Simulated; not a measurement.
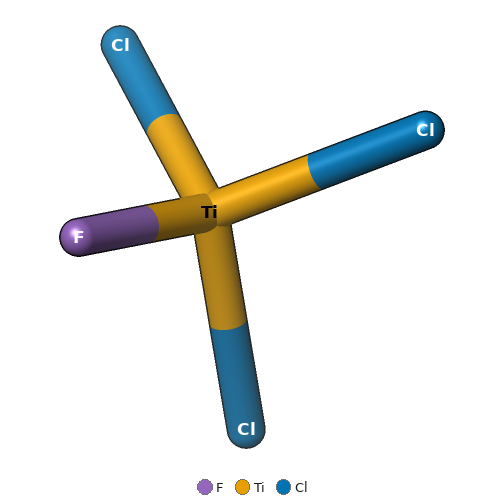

The species is neutral and a spin singlet. Computed geometry: PBE0-D4/def2-TZVP optimisation. Method: RKS PBE0-D4/def2-TZVP.

Give the harmonic zero-point energy at this level.

17.8 kJ/mol.

What is the dipole moment?

0.29 D.

Cost: the PBE0-D4/def2-TZVP vibrational analysis behind this needed 13 s of wall time on one NVIDIA H100 GPU, with 11 threads of AMD EPYC 7R13. Shared host; development build.
